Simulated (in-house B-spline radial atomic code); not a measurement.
The polonium ion Po⁴⁺ in the configuration [Xe] 4f14 5d10 6s2. Computed with an in-house B-spline radial code: Dirac-Hartree-Fock, average of configuration, Fermi nucleus, basis-set limit.

```
Z = 84
electrons = 80.0
configuration = [Xe] 4f14 5d10 6s2
hamiltonian = dirac
method = hf
spin_polarised = False
nucleus = fermi
rms_radius = 5.5628
mass_number = 209
atomic_mass = 208.982430361
speed_of_light = 137.035999084
```

Wanted: the electron density ρ(r) on a logarithmic scale.

The density falls from 2.3×10⁶ electrons/bohr³ at the inner end (r = 0.00024 bohr) to 0.001 at r = 3.31 bohr, a common measure of the size of an atom or ion. The highest occupied orbital, 6s (⟨r⟩ = 1.92 bohr, −57.0 eV), is also the most diffuse and sets the fall-off far out: over the last part drawn ln ρ falls by 3.3 per bohr, against 2√(−2ε) = 4.1 for the pure exponential. The steps in the slope mark the shells; the radial density has its minima at 0.021, 0.085 and 0.24 bohr.

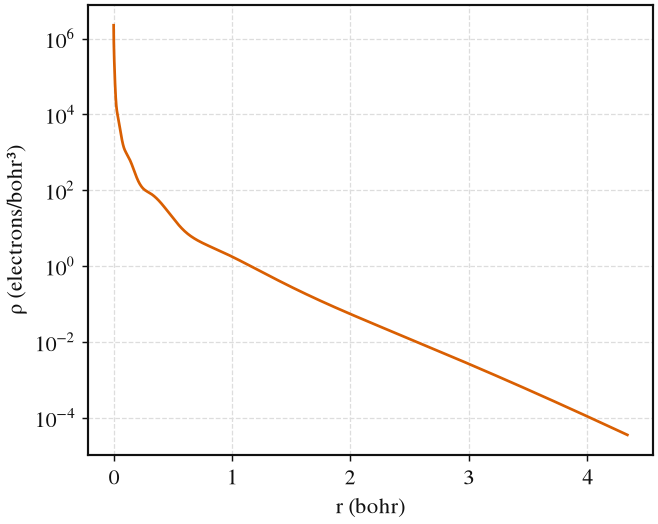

A run of the calculation behind this needed 1.8 s of wall time on one thread (processor not recorded).
